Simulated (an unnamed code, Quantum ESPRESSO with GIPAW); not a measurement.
# ¹¹B MAS NMR of Ca₃B₁₄O₂₄ glass, calculated

The model of borate glass has 41 atoms (Ca₃B₁₄O₂₄). It was melted and quenched by classical molecular dynamics and then relaxed with PBE. GIPAW shieldings (PBE, Quantum ESPRESSO) of its 14 B atoms became shifts by a line fitted to 4 measured values of crystals (zero: BF₃·OEt₂), with a scatter of 0.2 ppm, and field gradients by the unnamed code gave the quadrupolar shapes. The spectrum is drawn for fast spinning at 18.8 T, each atom's line broadened by 1.5 ppm. The legend counts the atoms of each kind, where the number in square brackets is that of bonded anions.

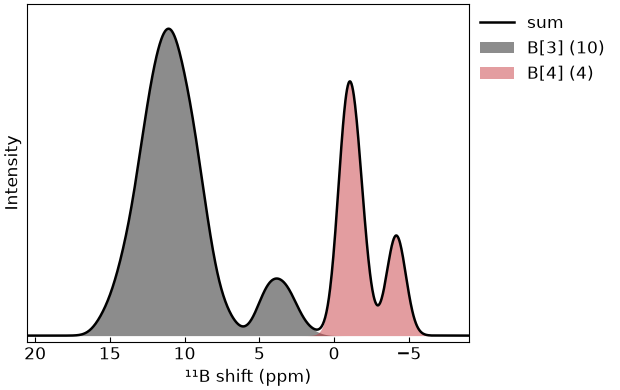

On average the isotropic shift is 12.7 ppm for B[3] and −1.6 ppm for B[4]. No two atoms of a glass have quite the same surroundings, which spreads their shifts into a band. Its humps here come from there being just 14 atoms. At 18.8 T the second-order quadrupolar effect moves the lines to the right of these isotropic shifts, by 1.7 ppm on average, and gives them a tail; both fall with the square of the field. Real glasses cool far more slowly; the model shows how kinds of atom differ, and its counts of them shouldn't be taken over.

Wall times in the study that this comes from, which may hold more runs than are used here (PBE, Ca3B14O24, 41 atoms), on shared hosts:

| program | run | k-mesh | cutoff | hardware | wall time |
| --- | --- | --- | --- | --- | --- |
| unnamed code | cell relaxation | 2×2×2 | 420 eV | 4 threads of Arm Neoverse V1 | 7.1 min |
| unnamed code | SCF and fields at the nuclei | 2×2×2 | 420 eV | 4 threads of Arm Neoverse V1 | 23 s |

Each time is that of one step. Some steps read the files of earlier runs, which need not all be listed here.

[This study's Quantum ESPRESSO runs used a patched development version (8.0dev).]
